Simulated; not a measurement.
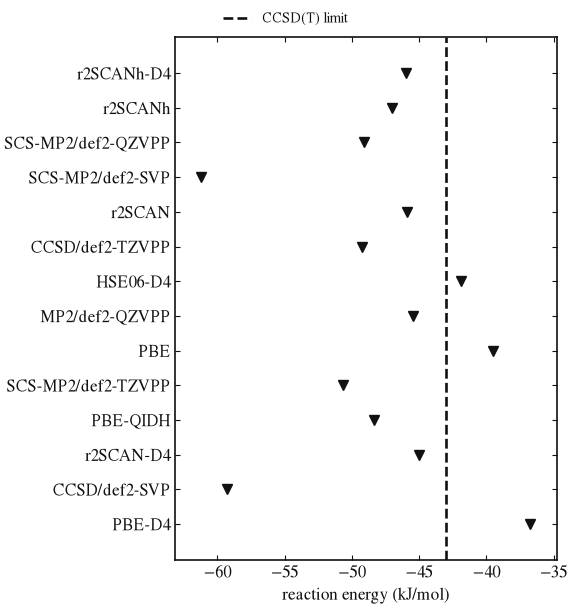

Electronic reaction energy of C₂H₇GaO₂ (C[CH2][Ga]([OH])[OH]) + NH₃ (N) → GaNH₄O₂ ([NH2][Ga]([OH])[OH]) + C₂H₆ (CC) (SMILES in brackets) at several levels (functionals in def2-TZVPP unless a basis is named), isolated molecules at PBE0-D4 triple-zeta geometries, minima by their frequencies, no zero-point or thermal terms. The line is frozen-core CCSD(T) at the basis limit (MP2 extrapolated from triple and quadruple zeta, plus CCSD(T) less MP2 in a smaller set). PBE-QIDH holds a correlation term that converges slowly with the basis, so part of the distance to the limit is basis error. No dispersion term is added to r2SCANh, r2SCAN, PBE and PBE-QIDH. The distance of SCS-MP2/def2-QZVPP, SCS-MP2/def2-SVP, CCSD/def2-TZVPP, MP2/def2-QZVPP, SCS-MP2/def2-TZVPP and CCSD/def2-SVP to the limit includes basis error.

### What range do the values span, the line included?

From −61.2 kJ/mol (SCS-MP2/def2-SVP) to −36.7 kJ/mol (PBE-D4).

### Give the values.

| level | kJ/mol | less CCSD(T) limit |
| --- | --- | --- |
| r2SCANh-D4 | −46.0 | −3.0 |
| r2SCANh | −47.0 | −4.0 |
| SCS-MP2/def2-QZVPP | −49.1 | −6.1 |
| SCS-MP2/def2-SVP | −61.2 | −18.2 |
| r2SCAN | −45.9 | −2.9 |
| CCSD/def2-TZVPP | −49.3 | −6.3 |
| HSE06-D4 | −41.9 | 1.1 |
| MP2/def2-QZVPP | −45.4 | −2.4 |
| PBE | −39.5 | 3.5 |
| SCS-MP2/def2-TZVPP | −50.6 | −7.6 |
| PBE-QIDH | −48.3 | −5.4 |
| r2SCAN-D4 | −45.0 | −2.0 |
| CCSD/def2-SVP | −59.3 | −16.3 |
| PBE-D4 | −36.7 | 6.3 |
| CCSD(T) limit | −43.0 | 0.0 |

Note: no scalar relativity up to krypton; outer-core shells are correlated without core-valence functions, which makes the correlated values less sure; one conformer of each flexible molecule.
